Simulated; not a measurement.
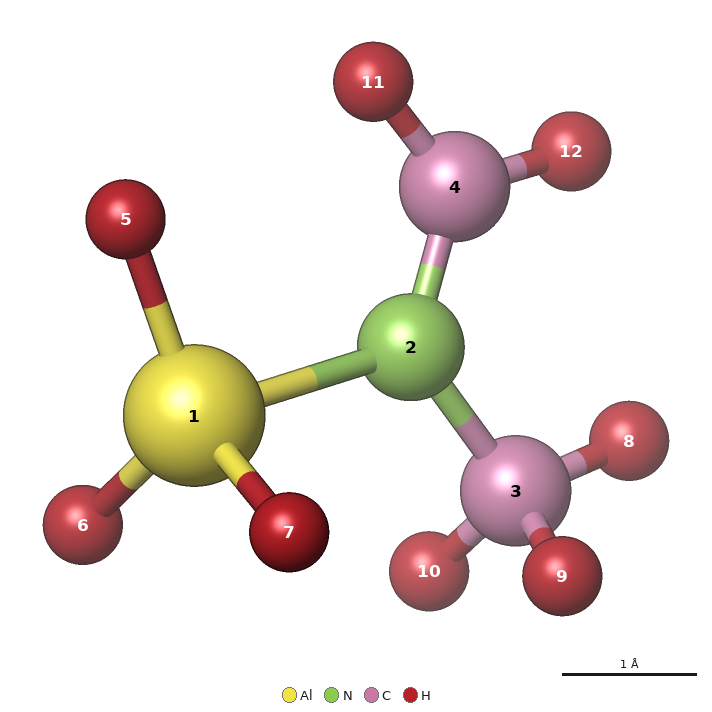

Orthographic view. Depth is shown by fading: the farther an atom, the more it takes the colour of the background. Computed geometry: PBE0-D4/def2-TZVP optimisation.

Give the geometry as a Z-matrix, atoms in numerical order, with these reference atoms: 2 to 1; 3 to 2, 1; 4 to 2, 3, 1; 5 to 1, 2, 4; 6 to 1, 5, 2; 7 to 1, 6, 5; 8 to 3, 2, 4; 9 to 3, 8, 2; 10 to 3, 9, 8; 11 to 4, 2, 3; 12 to 4, 11, 2.

```
Al 
N    1   2.030
C    2   1.448   1   117.4
C    2   1.263   3   120.4   1   180.0
H    1   1.606   2    99.1   4    -0.1
H    1   1.605   5   117.9   2  -106.3
H    1   1.604   6   116.1   5   148.0
H    3   1.093   2   112.0   4     0.1
H    3   1.091   8   110.1   2  -120.8
H    3   1.092   9   107.5   8   119.9
H    4   1.087   2   118.7   3   180.0
H    4   1.091  11   119.7   2   180.0
```

Cost: a run of the PBE0-D4/def2-TZVP calculation behind this (12 atoms in its input) took 55 s of wall time on 4 threads of Arm Neoverse V2. The host was shared with other jobs. The program was a development build.
